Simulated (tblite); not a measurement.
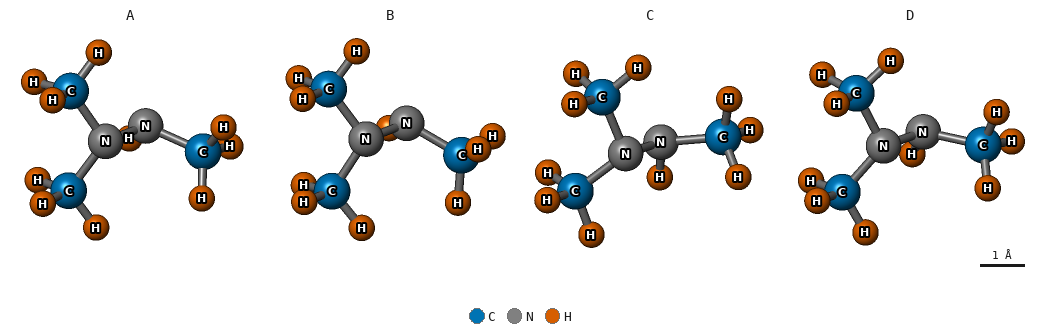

4 geometries from one relaxation of C3H10N2, in shuffled order. Style: ball-and-stick. Shown at a tilt.

Method: tblite, GFN2-xTB geometry optimisation, gas phase. 

> Put them in the order of the run, from the start to the converged end.

C, D, A, B. They are steps 0, 33, 47, 107, at +0.240 eV, +0.111 eV, +0.045 eV relative to the last. Over 107 geometry steps the energy falls by 0.240 eV. The atom that moves furthest after the best rigid fit is an H atom (1.19 Å). By element the largest moves are H 1.19 Å, N 0.52 Å, C 0.42 Å. Some distances before and after: N–N 1.450 → 1.415 Å, C–N 1.479 → 1.446 Å, C–H 1.112 → 1.089 Å, H–N 1.033 → 1.025 Å. Bond angles that change, for instance: C–N–H 105.6° → 110.6°, C–N–N 108.3° → 112.6°, N–N–C 109.5° → 113.6°. Groups turn about N–N by about 65°.
